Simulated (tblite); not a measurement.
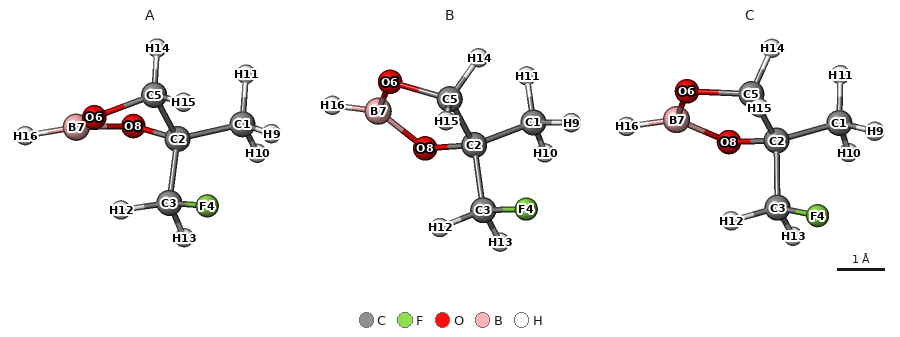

3 geometries from one relaxation of C$_{4}$H$_{8}$BFO$_{2}$, in shuffled order. Style: ball-and-stick. Shown face on.

The calculation used GFN2-xTB geometry optimisation, gas phase in tblite. 

> Order the frames from highest to lowest energy.

A, C, B. They are steps 0, 18, 65, at +145.1 kJ/mol, +12.7 kJ/mol relative to the last. The energy falls by 145.1 kJ/mol in 65 geometry steps. The atom that moves furthest after the best rigid fit is H15 (0.93 Å). By element the largest moves are H 0.93 Å, O 0.89 Å, F 0.42 Å, B 0.41 Å, C 0.38 Å. Among the contacts that change: O6–B7 1.475 → 1.353 Å, B7–O8 1.479 → 1.359 Å, C1–C2 1.487 → 1.526 Å, C1–H10 1.119 → 1.087 Å. Among the angles between lasting bonds that change: C2–O8–B7 100.1° → 109.0°, C5–O6–B7 101.5° → 108.8°, C3–C2–C5 105.2° → 111.5°. Groups turn about C2–C5 by about 55°, C2–O8 by about 45°, C5–O6 by about 40°. Cost: 0.29 s on 1 thread of Arm Neoverse V2, with other jobs on the host.
